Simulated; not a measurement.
## What SnPt (model cell, started as zinc blende) distorts into

Wanted: the energy along a soft mode of SnPt (model cell, started as zinc blende) and the structure at the end.

Main program and level: unnamed code; DFT LDA, scalar-relativistic, plane waves, PAW.

The structure was built from a prototype and need not be the compound's stable phase.

## Step 1: Starting point

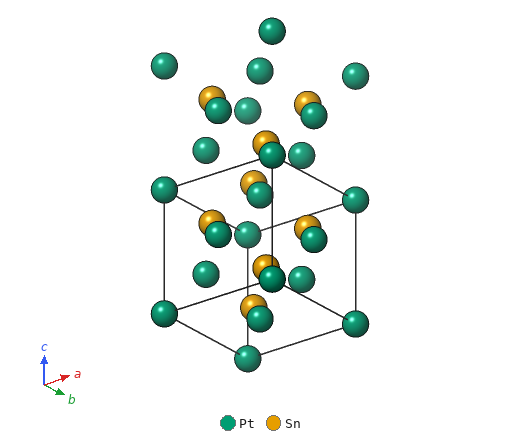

The starting structure, seen from a free direction (platinum teal, tin orange). 1×1×2 cells are drawn. This picture shows the conventional cell, with its axes. Some periodic images of atoms are drawn too.

## Step 2: Response at finite wavevector

The cell comes from relaxations at this level that are not shown. Stability and thermal properties need the whole zone. Linear response on a 4×4×4 q mesh gives force constants as far as a supercell of that size would.

input.yaml reads:

```yaml
crystal:
  lattice:
    - [0.0, 2.9533293504, 2.9533293504]
    - [2.9533293504, 0.0, 2.9533293504]
    - [2.9533293504, 2.9533293504, 0.0]
  atoms:
    - { symbol: Pt, position: [0.0, 0.0, 0.0] }
    - { symbol: Sn, position: [0.25, 0.25, 0.25] }
kpoints:
  mp_grid: { grid: [12, 12, 12] }
hamiltonian:
  xc: lda
scf:
  occupations: { method: methfessel_paxton, width: 0.15 }
output:
  eigenvalues: true
phonons:
  method: dfpt
  qmesh: [4, 4, 4]
  temperatures: { t_max: 1000, t_step: 50 }
  qpath:
    path:
      - [[0.0, 0.0, 0.0], [-0.5, -0.5, 0.0], [-0.375, -0.375, 0.25]]
      - [[-0.375, 0.0, 0.375], [0.0, 0.0, 0.0], [0.0, 0.0, 0.5], [-0.5, -0.25, 0.25], [-0.5, -0.5, 0.0]]
    npoints: 10
```

The run is started by

```
$ dft run input.yaml --threads 4 --pin off --max-ram 7168MiB --backend cpu --events-out ev --progress --plain --runs-dir out
```

Numbers of over 12 decimals in the logs are rounded to 6 here.

The program printed:

```text
Warning: phonons: the dynamical matrix that this run interpolates holds no multipole term above the dipole-dipole one, and a site of this crystal is no centre of inversion, so its interpolated transverse optical and acoustic branches and sound speeds can stay off near Gamma, and the density of states and the thermodynamics with them. What a run solves at a wave vector of phonons.qpoints, Gamma apart, where the deck admits one, is free of this, and under fd what a larger phonons.supercell samples
Engine: dft, aarch64-unknown-linux-gnu
Pseudopotentials: kind: paw
Pseudopotential: Pt, paw, valence charge 18, recommended cutoff 420 eV (normal), Pt.paw
Pseudopotential: Sn, paw, valence charge 14, recommended cutoff 420 eV (normal), Sn.paw
Functional definition: SPW92
  exchange = slater_x
  correlation = pw_c
Crystal: 2 atoms, lattice volume = 51.519 Å³
Basis set: ecut = 420 eV, 965 PW (Γ), exchange–correlation on 60×60×60 points (8 copies of the dense FFT grid, shifted against one another)
Bands: 20, of which v1, the nominal top of the filled ones, is band 16 counted from 1 (15 counted from 0)
Symmetry: 24 space group operations
k-points: 72 of 1728 (time reversal used)
Non-local potential: Pt, projectors of the file, l = 0: 3, l = 1: 2, l = 2: 2, l = 3: 1
Non-local potential: Sn, projectors of the file, l = 0: 2, l = 1: 2, l = 2: 2, l = 3: 2
PAW form: soft (Blöchl's): semilocal exchange-correlation on the pseudo side does not see the compensation charge
PAW frozen core: Pt, regenerated for the run's functional, and the local potential with it (the file was generated under x = pbe(κ = 0.804, μ = 0.219515), c = pbe(β = 0.066725))
PAW frozen core: Sn, regenerated for the run's functional, and the local potential with it (the file was generated under x = pbe(κ = 0.804, μ = 0.219515), c = pbe(β = 0.066725))
PAW one-centre angular grid: Pt, 590 points (default); XC on 64 Gauss nodes
PAW one-centre angular grid: Sn, 590 points (default); XC on 64 Gauss nodes
Initial density: superposition of atomic densities (neutral atoms: chi_scale 0, normalization atom), corrected by the library's trained network
Initial wavefunctions: pseudopotential atomic-orbital guess
Functional: x = slater, c = lda
SCF iter   1: F=—  HF=-18124.568576 eV  |F-HF|=—  |Δ(HF+E_count)|=         —  Δρ=5.76e-3  dr2=9.61e-3  ethr=1.77e-3  ⟨swp⟩=5.6  Hψ=6649  notcnv=0
preconditioner: auto → Kerker (q_TF=auto, 2.520 Å⁻¹)  [metal: Δε(μ)=0.056 eV  Ē_g=15.407 eV  σ=0.150 eV  W_gap=0.30  n_scr=14 (ndim 8)  ℏωp=25.3 eV  f_vac=0.040  D(μ)=0.90/eV (n_scr^D=0)]
SCF iter   2: F=—  HF=-18124.565278 eV  |F-HF|=—  |Δ(HF+E_count)|=   3.30e-3  S|Δr|=    0.00e0  Δρ=2.57e-3  dr2=1.34e-3  ethr=3.00e-5  ⟨swp⟩=2.0  Hψ=2593  notcnv=0
SCF iter   3: F=—  HF=-18124.564899 eV  |F-HF|=—  |Δ(HF+E_count)|=   3.79e-4  S|Δr|=    0.00e0  Δρ=6.67e-4  dr2=1.36e-4  ethr=4.19e-6  ⟨swp⟩=2.0  Hψ=1792  notcnv=0
SCF iter   4: F=—  HF=-18124.564874 eV  |F-HF|=—  |Δ(HF+E_count)|=   2.49e-5  S|Δr|=    0.00e0  Δρ=1.26e-4  dr2=9.39e-6  ethr=4.24e-7  ⟨swp⟩=2.5  Hψ=2327  notcnv=0
SCF iter   5: F=—  HF=-18124.564870 eV  |F-HF|=—  |Δ(HF+E_count)|=   4.68e-6  S|Δr|=    0.00e0  Δρ=4.96e-5  dr2=1.78e-6  ethr=2.94e-8  ⟨swp⟩=2.3  Hψ=2135  notcnv=0
SCF iter   6: F=—  HF=-18124.564869 eV  |F-HF|=—  |Δ(HF+E_count)|=   2.41e-7  S|Δr|=    0.00e0  Δρ=1.42e-5  dr2=1.79e-7  ethr=5.55e-9  ⟨swp⟩=2.2  Hψ=2205  notcnv=0
SCF iter   7: F=—  HF=-18124.564869 eV  |F-HF|=—  |Δ(HF+E_count)|=   2.31e-8  S|Δr|=    0.00e0  Δρ=4.20e-6  dr2=1.50e-8  ethr=5.60e-10  ⟨swp⟩=2.2  Hψ=1966  notcnv=0
SCF iter   8: F=—  HF=-18124.564869 eV  |F-HF|=—  |Δ(HF+E_count)|=  8.62e-10  S|Δr|=    0.00e0  Δρ=1.12e-6  dr2=1.14e-9  ethr=4.69e-11  ⟨swp⟩=2.0  Hψ=2280  notcnv=0
SCF iter   9: F=—  HF=-18124.564869 eV  |F-HF|=—  |Δ(HF+E_count)|=  1.86e-10  S|Δr|=    0.00e0  Δρ=2.64e-7  dr2=5.19e-11  ethr=3.55e-12  ⟨swp⟩=2.1  Hψ=1706  notcnv=0
SCF iter  10: F=-18124.564869 eV  HF=-18124.564869 eV  |F-HF|=0.00e0  |Δ(HF+E_count)|=  1.46e-11  S|Δr|=    0.00e0  Δρ=9.19e-8  dr2=6.72e-12  ethr=1.00e-12  ⟨swp⟩=6.8  Hψ=6327  notcnv=0
SCF 1 converged in 10 iterations: F = -18124.564869 eV  dr2 = 6.72e-12
  greatest PAW one-centre occupation: 1.000 electrons in one spin orbital (limit 2), on the Pt atom at site 0 (counted from 0), in its partial waves of l = 0
Initial density: read from a saved state, or passed on in memory by an earlier SCF of this step, an earlier step, the calling program or the single point that the run made first
iter 1 solved again at ethr=2.13e-7 eV; its pass at ethr=3.10e-3 eV (dr2=6.83e-5 eV) is discarded
SCF iter   1: F=—  HF=-18124.564871 eV  |F-HF|=—  |Δ(HF+E_count)|=         —  Δρ=1.12e-6  dr2=5.90e-10  ethr=2.13e-7  ⟨swp⟩=3.0  Hψ=10283  notcnv=0
eigensolver tolerance schedule: the retry pair's looser diagonalisation over-reported the residual by 115683.39 of it (diagonalisation noise at an unbounded share of the residual, at the tolerance the schedule requests for it); recorded, not acted on — ethr = c·dr2/N_el stays at c = 1.0e-1
preconditioner: auto → Kerker (q_TF=auto, 2.520 Å⁻¹)  [metal: Δε(μ)=0.056 eV  Ē_g=15.444 eV  σ=0.150 eV  W_gap=0.31  n_scr=14 (ndim 8)  ℏωp=25.3 eV  f_vac=0.032  D(μ)=0.92/eV (n_scr^D=0)]
SCF iter   2: F=—  HF=-18124.564869 eV  |F-HF|=—  |Δ(HF+E_count)|=   2.05e-6  S|Δr|=    0.00e0  Δρ=8.12e-7  dr2=3.72e-10  ethr=1.84e-12  ⟨swp⟩=4.0  Hψ=4101  notcnv=0
SCF iter   3: F=—  HF=-18124.564869 eV  |F-HF|=—  |Δ(HF+E_count)|=  7.28e-11  S|Δr|=    0.00e0  Δρ=4.51e-7  dr2=9.99e-11  ethr=1.16e-12  ⟨swp⟩=1.0  Hψ=1440  notcnv=0
SCF iter   4: F=-18124.564869 eV  HF=-18124.564869 eV  |F-HF|=7.28e-12  |Δ(HF+E_count)|=  1.46e-11  S|Δr|=    0.00e0  Δρ=1.35e-7  dr2=5.91e-12  ethr=1.00e-12  ⟨swp⟩=2.8  Hψ=4250  notcnv=0
SCF 2 converged in 4 iterations: F = -18124.564869 eV  dr2 = 5.91e-12
phonons: the bands overlap, so this run is a metal and interpolates without the dipole-dipole term. If the crystal is really an insulator or semiconductor, its LO-TO splitting is missing
NSCF: frozen V_eff on 72 k-points
NSCF: frozen V_eff on 163 k-points
DFPT response loops at q = (0, 0, 0) (fractional): preconditioner auto → Kerker (q_TF=auto, 2.520 Å⁻¹) (partly filled bands, converged f_vac=0.032); β = 1.00, the filter's whole step (`scf.mixing.beta` (0.50) is not read by the response loops under this deck's `scf.mixing.preconditioner`; to damp them name `kerker` or `kerker_dos`, under which they read `scf.mixing.beta`, and type it under 1.00, their step now; both keys bind the ground state too); Broyden in place of MSR1
NSCF: frozen V_eff on 1872 k-points
DFPT response loops at q = (0, 0, 0.25) (fractional): mixed as the last ones told, above
NSCF: frozen V_eff on 952 k-points
DFPT response loops at q = (0, 0, -0.5) (fractional): mixed as the last ones told, above
NSCF: frozen V_eff on 1020 k-points
DFPT response loops at q = (0, 0.25, 0.25) (fractional): mixed as the last ones told, above
NSCF: frozen V_eff on 3456 k-points
DFPT response loops at q = (0, 0.25, -0.5) (fractional): mixed as the last ones told, above
NSCF: frozen V_eff on 1872 k-points
DFPT response loops at q = (0, 0.25, -0.25) (fractional): mixed as the last ones told, above
NSCF: frozen V_eff on 560 k-points
DFPT response loops at q = (0, -0.5, -0.5) (fractional): mixed as the last ones told, above
NSCF: frozen V_eff on 1020 k-points
DFPT response loops at q = (0.25, -0.5, -0.25) (fractional): mixed as the last ones told, above
SCF converged after 10 iterations
Stability not checked: this state was not tested for a lower state beside it, because cold or Methfessel-Paxton smearing, or corrected tetrahedra, fill the levels in a way that the test cannot read (fill_not_monotonic; see scf.lower_state_search)
Free energy (F): -18124.564869 eV
Harris-Foulkes:  -18124.564869 eV  (|F-HF|=0.00e0)
Internal energy: -18124.565042 eV  (E = F + TS)
E sigma→0 (E₀):  -18124.564912 eV
Entropy (-TS):   0.000173 eV (0.086 meV/atom)
Fermi energy:    11.028806 eV
--- Per-component energies (eV) ---
  E_band       = -421.842139
  E_kinetic    = 829.840200
  E_local      = -3469.228510  (includes V_loc(G=0)·N_el)
  E_nonlocal   = 180.786654
  E_hartree    = 1546.738478
  E_xc         = -638.946271
  E_vxc        = -400.853875  (∫ρ·V_xc dr)
  E_paw        = -13175.888027  (= ΣΔE_a)
  E_vpaw       = -655.863700  (= ΣTr[D̂ρ^β])
  E_aug_tail   = 0.000157  (compensation charges beyond the density's cutoff)
  E_ewald      = -3398.756491
  E_core_change = 0.888768  (= ΣΔE_core)
  E_smearing   = 0.000173  (= −TS)
  E_closure    = 0.000000  (closes the sum)
  Σ components = -18124.564869   (vs F -18124.564869, Δ=0.00e0)
--- Band table (eV; the first three rows and the last of 72) ---
  k-point 0: bands = [... 12 lower, 7.0044, 8.3134, 8.3134, 16.2667, 16.9221, 16.9221, 16.9221, 18.0081]
  k-point 1: bands = [... 12 lower, 7.0299, 8.3034, 8.3034, 15.2945, 16.5359, 16.5359, 16.7379, 18.3825]
  k-point 2: bands = [... 12 lower, 7.0961, 8.2843, 8.2843, 13.5565, 15.8882, 15.8882, 16.6388, 18.9511]
  k-point 71: bands = [... 12 lower, 7.7869, 8.3237, 8.6314, 9.7830, 10.1387, 11.5359, 19.2947, 19.5984]
--- Phonons (Γ-DFPT): 2 representative perturbations + reference (Σ response iterations 6) ---
  ASR residual: 8.878e-5 → 0.000e0 eV/Å²; symmetrization residual: 4.557e-5 eV/Å²
  ASR residual per site (eV/Å²): 8.88e-5 2.09e-5
  Γ frequencies (cm⁻¹): 0.00 0.00 0.00 191.17 191.17 191.17
--- Phonons (arbitrary-q DFPT): 8 irreducible q on the 4×4×4 mesh ---
  q = [0.0000, 0.0000, 0.0000] (star 1, of the zone-centre solve; hermiticity 9.19e-6, symmetrization 3.48e-12): 0.00 0.00 0.00 191.17 191.17 191.17
  q = [0.0000, 0.0000, 0.2500] (star 8, 2 solved perturbations on 936 of 1728 k-point pairs; hermiticity 4.05e-6, symmetrization 3.14e-13): -10.22 -10.22 70.27 189.10 192.48 192.48
  q = [0.0000, 0.0000, -0.5000] (star 4, 2 solved perturbations on 476 of 1728 k-point pairs; hermiticity 4.86e-6, symmetrization 5.54e-13): 6.84 6.84 103.29 177.21 191.01 191.01
  q = [0.0000, 0.2500, 0.2500] (star 6, 4 solved perturbations in 1608 linear systems a pass and spin channel, the states on 510 of 1728 k-point pairs; hermiticity 6.85e-6, symmetrization 2.45e-13): -15.40 -15.40 81.75 186.66 191.65 191.65
  q = [0.0000, 0.2500, -0.5000] (star 24, 4 solved perturbations in 5328 linear systems a pass and spin channel, the states on 1728 of 1728 k-point pairs; hermiticity 3.71e-6, symmetrization 2.55e-13): -14.58 -9.03 112.32 173.53 189.69 190.24
  q = [0.0000, 0.2500, -0.2500] (star 12, 4 solved perturbations in 2892 linear systems a pass and spin channel, the states on 936 of 1728 k-point pairs; hermiticity 3.47e-6, symmetrization 3.58e-12): -13.53 -11.15 101.24 178.44 191.08 191.18
  q = [0.0000, -0.5000, -0.5000] (star 3, 4 solved perturbations in 886 linear systems a pass and spin channel, the states on 280 of 1728 k-point pairs; hermiticity 2.89e-6, symmetrization 3.93e-13): -21.01 -21.01 123.30 165.67 188.31 188.31
  q = [0.2500, -0.5000, -0.2500] (star 6, 4 solved perturbations in 1544 linear systems a pass and spin channel, the states on 510 of 1728 k-point pairs; hermiticity 3.18e-6, symmetrization 1.31e-12): -22.85 14.35 125.36 166.41 189.09 190.25
  sum rule: each row above includes the acoustic sum rule's correction from the zone centre's row sums; it moved no ω² by more than (0.35 cm⁻¹)²
  mesh force constants: q→R imaginary residual 2.64e-18; ASR residual 8.878e-5 → 0.000e0 eV/Å²; symmetrization residual 5.329e-15 eV/Å²
  interpolated dispersion: 62 rows × 6 modes
  density of states and harmonic sums: on the 20×20×20 q-mesh, interpolated from the force constants of a 4×4×4 supercell (no non-analytic term)
  largest difference from the sums on the solved wave vectors: F 6.07e-2 eV, S 7.22e-5 and C_V 1.16e-5 eV/K
  zero-point energy: 0.041071 eV/cell   skipped modes (ω ≤ 0): 437, of them read as no rigid motion or as one in doubt: 434 (1.663e0 modes/cell left out, lowest -22.85 cm⁻¹)   left out of the sums: 2.77e-1 of the cell's modes: C_V's classical limit lies that fraction below 3 k_B per atom; for a crystal, a wire or a layer, F and S can be off by more, and a phonons.interpolated_qmesh denser along its periods is the remedy for the sampling
```

Wall time 6.4 min (4 threads of Arm Neoverse V2, shared host); peak memory 3.9 GiB.

Numbers from this step:

| Item | Value |
| --- | --- |
| volume per atom | 25.76 Å³ |
| gap on the k-mesh | 0 eV |
| sum-rule residual before enforcement | 8.88e-5 eV/Å² |
| lowest frequency on the path | -22.85 cm⁻¹ |
| point group | -43m |
| highest frequency on the path or at a solved wavevector | 192.6 cm⁻¹ |
| highest optical mode at the zone centre (no LO-TO term) | 191.2 cm⁻¹ |
| lowest optical zone-centre mode | 191.2 cm⁻¹ |
| lowest mode on the q mesh (acoustic modes at Γ apart) | -22.85 cm⁻¹ |

Frequencies (cm⁻¹) solved at each irreducible wavevector; negative means imaginary. Frequencies by wavevector, by row:

| q in reciprocal lattice units | star | mode 1 | mode 2 | mode 3 | mode 4 | mode 5 | mode 6 |
| --- | --- | --- | --- | --- | --- | --- | --- |
| 0 0 0 | 1 | 0 | 0 | 0 | 191.2 | 191.2 | 191.2 |
| 0 0 0.25 | 8 | -10.2 | -10.2 | 70.3 | 189.1 | 192.5 | 192.5 |
| 0 0 -0.5 | 4 | 6.8 | 6.8 | 103.3 | 177.2 | 191 | 191 |
| 0 0.25 0.25 | 6 | -15.4 | -15.4 | 81.8 | 186.7 | 191.7 | 191.7 |
| 0 0.25 -0.5 | 24 | -14.6 | -9 | 112.3 | 173.5 | 189.7 | 190.2 |
| 0 0.25 -0.25 | 12 | -13.5 | -11.2 | 101.2 | 178.4 | 191.1 | 191.2 |
| 0 -0.5 -0.5 | 3 | -21 | -21 | 123.3 | 165.7 | 188.3 | 188.3 |
| 0.25 -0.5 -0.25 | 6 | -22.9 | 14.3 | 125.4 | 166.4 | 189.1 | 190.2 |

Interpolated from a 4×4×4 q mesh. Phonon branches along the path, in cm⁻¹:

| point | branch 1 | branch 2 | branch 3 | branch 4 | branch 5 | branch 6 |
| --- | --- | --- | --- | --- | --- | --- |
| Γ | 0 | 0 | 0 | 191 | 191 | 191 |
| X | -21 | -21 | 123 | 166 | 188 | 188 |
| U | -15 | -13 | 123 | 167 | 189 | 190 |
| jump to K | -15 | -13 | 123 | 167 | 189 | 190 |
| Γ | 0 | 0 | 0 | 191 | 191 | 191 |
| L | 7 | 7 | 103 | 177 | 191 | 191 |
| W | -23 | 14 | 125 | 166 | 189 | 190 |
| X | -21 | -21 | 123 | 166 | 188 | 188 |

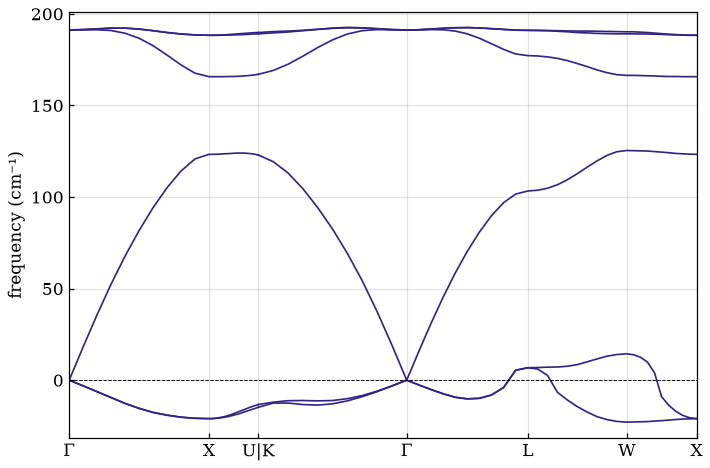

Phonon branches along the path.

Symmetry leaves 8 wavevectors to solve. The lowest mode among them, the acoustic zeros apart, lies at q = (0.25, -0.5, -0.25) and is imaginary, 22.9i cm⁻¹, so the energy falls along it.

## Step 3: The mode frozen in, largest atomic shift 0 Å

The mode followed lies at q = (0, -0.5, -0.5) with frequency 21.0i cm⁻¹ and is 2-fold degenerate, one of the unstable modes though not the softest. At small amplitude the distorted cell has space group no. 31 by a symmetry search on the positions. The undistorted cell that holds it gives the zero of energy on the same k mesh.

System of this step: SnPt (model cell, started as zinc blende). The structure is cubic, space group F-43m (No. 216). Conventional cell: a = 5.907 Å, b = 5.907 Å, c = 5.907 Å, α = 90.00°, β = 90.00°, γ = 90.00°. Nearest to Pt lie 4 Sn at 2.56 Å. Nearest to Sn lie 4 Pt at 2.56 Å. Farther neighbours are not listed.

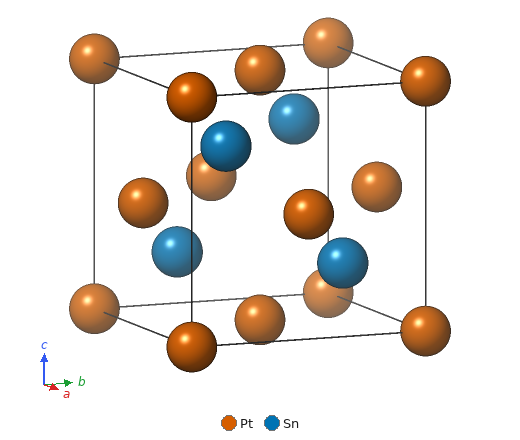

The cell of this step (platinum orange, tin blue). Some periodic images of atoms are drawn too.

input.yaml reads:

```yaml
crystal:
  lattice:
    - [0.0, -2.9533293504, -2.9533293504]
    - [0.0, 2.9533293504, -2.9533293504]
    - [5.9066587008, 0.0, 0.0]
  atoms:
    - { symbol: Pt, position: [0.5, 0.5, 0.5] }
    - { symbol: Pt, position: [0.0, 0.0, 0.0] }
    - { symbol: Sn, position: [0.0, 0.5, 0.75] }
    - { symbol: Sn, position: [0.5, 0.0, 0.25] }
kpoints:
  mp_grid: { grid: [10, 10, 6] }
hamiltonian:
  xc: lda
scf:
  occupations: { method: methfessel_paxton, width: 0.15 }
output:
  forces: true
  stress: true
  eigenvalues: true
```

The program printed:

```text
[...]
Crystal: 4 atoms, lattice volume = 103.038 Å³
Basis set: ecut = 420 eV, 1963 PW (Γ)
Bands: 39, of which v1, the nominal top of the filled ones, is band 32 counted from 1 (31 counted from 0)
Symmetry: 16 space group operations
[...]
k-points: 84 of 600 (time reversal used)
[...]
k-point 0: bands = [... 28 lower, 8.4412, 8.6688, 8.9423, 11.4040, 11.4040, 16.2671, 16.3259, 16.7348, ... 3 higher]
  k-point 1: bands = [... 28 lower, 8.3249, 8.4326, 9.8092, 11.6824, 11.6824, 15.5133, 15.9605, 15.9605, ... 3 higher]
  k-point 2: bands = [... 28 lower, 8.3472, 8.4094, 11.1634, 12.4146, 12.4146, 14.2447, 14.6555, 14.6555, ... 3 higher]
  k-point 83: bands = [... 28 lower, 8.6329, 8.6329, 9.7849, 9.7849, 10.1384, 10.1384, 11.5379, 11.5379, ... 3 higher]
[key lines of the parts left out:]
SCF converged after 6 iterations
Free energy (F): -36249.133568 eV
Fermi energy:    11.071628 eV
P = ⅓ Tr σ = 0.0490 GPa (0.490 kbar)
```

It took 6.4 s on 4 threads; peak memory 0.5 GiB.

This step gave:

| Property | Result |
| --- | --- |
| pressure | 0.04904 GPa |
| energy from the undistorted cell | 0 meV/atom |

The run ends at a pressure of 0.05 GPa.

## Step 4: The mode frozen in, largest atomic shift 0.14 Å

The atoms are moved along the unstable eigenvector, the largest shift by 0.14 Å, with the cell fixed.

input.yaml, the sections that differ from step 3:

```yaml
crystal:
  lattice:
    - [0.0, -2.9533293504, -2.9533293504]
    - [0.0, 2.9533293504, -2.9533293504]
    - [5.9066587008, 0.0, 0.0]
  atoms:
    - { symbol: Pt, position: [0.4702451168, 0.5, 0.5] }
    - { symbol: Pt, position: [0.0297548832, 0.0, 0.0] }
    - { symbol: Sn, position: [-0.0335197798, 0.5, 0.75] }
    - { symbol: Sn, position: [0.5335197798, 0.0, 0.25] }
# kpoints, hamiltonian, scf, output: as in step 3
```

The program printed:

```text
[...]
Crystal: 4 atoms, lattice volume = 103.038 Å³
Basis set: ecut = 420 eV, 1963 PW (Γ)
Bands: 39, of which v1, the nominal top of the filled ones, is band 32 counted from 1 (31 counted from 0)
Symmetry: 4 space group operations
[...]
k-points: 144 of 600 (time reversal used)
[...]
k-point 0: bands = [... 28 lower, 8.4593, 8.6720, 8.9649, 11.4035, 11.4850, 15.8804, 16.2669, 16.5274, ... 3 higher]
  k-point 1: bands = [... 28 lower, 8.3802, 8.4506, 9.8169, 11.6836, 11.7334, 15.4860, 15.5210, 15.9467, ... 3 higher]
  k-point 2: bands = [... 28 lower, 8.3765, 8.4276, 11.1616, 12.3954, 12.4166, 14.2660, 14.4811, 14.6483, ... 3 higher]
  k-point 143: bands = [... 28 lower, 8.6447, 8.6447, 9.7993, 9.7993, 10.1825, 10.1825, 11.5442, 11.5442, ... 3 higher]
[key lines of the parts left out:]
SCF converged after 6 iterations
Free energy (F): -36249.138584 eV
Fermi energy:    11.081391 eV
P = ⅓ Tr σ = -0.6921 GPa (-6.921 kbar)
```

Run time: 11 s. Hardware: 4 threads; peak memory 0.65 GiB.

This step gave:

```
pressure                         : -0.6921 GPa
energy from the undistorted cell : -1.277 meV/atom
```

The energy, extrapolated to zero smearing, is -1.28 meV/atom against the undistorted cell.

The run ends at a pressure of -0.69 GPa, with forces up to 0.12 eV/Å.

(Part 1 of 3 ends here.)

[Logs are printed without paths, hosts, clocks, repeated set-up lines and the standing remarks that a program may print on its own settings, such as how far it seeks lower states.]

[Hosts, paths, dates, database ids (printed as entryN), source tags and the programs' standing remarks are cut or masked in the printed files.]
